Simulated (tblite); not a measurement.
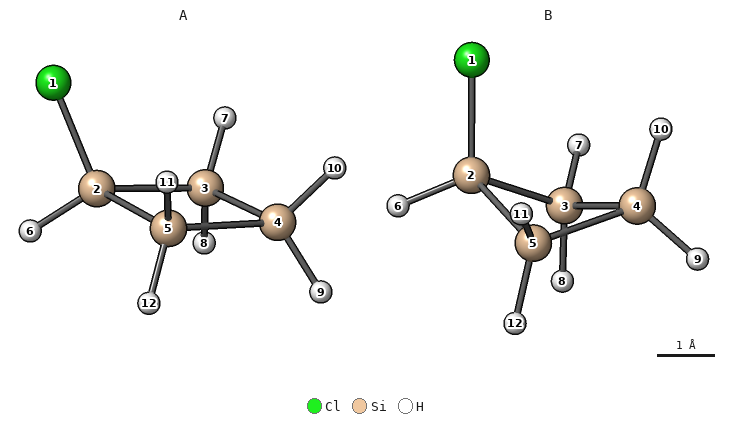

Two geometries of Si4H7Cl, drawn at one scale. One is the start of a relaxation, the other its converged end. A ball-and-stick model, seen from a free direction.

Theory: tblite, GFN2-xTB geometry optimisation, gas phase. 

Q: Which geometry has the lower energy?

A: Structure A is the relaxed one. The energy falls by 104.4 kJ/mol in 68 geometry steps. The atom that moves furthest after the best rigid fit is Cl1 (1.06 Å). Largest moves by element: Cl 1.06 Å, H 0.99 Å, Si 0.35 Å. Some distances before and after: Si3–Si5 3.012 → 3.361 Å, Si2–Si3 2.220 → 2.365 Å, Si2–Si5 2.232 → 2.365 Å, Si4–Si5 2.230 → 2.363 Å. Bond angles that change, for instance: H7–Si3–H8 116.8° → 103.0°, Cl1–Si2–H6 114.3° → 101.9°, H11–Si5–H12 114.9° → 103.0°. Among other motions, torsion angles change about Si2–Si5 by about 25°, Si2–Si3 by about 25°, Si3–Si4 by about 25°.

Time and hardware: the GFN2-xTB geometry optimisation behind this (12 atoms in its input) took 0.5 s on one thread of Intel Xeon 6975P-C, with a peak memory of 0.18 GiB. The host was shared, so the time is rough.
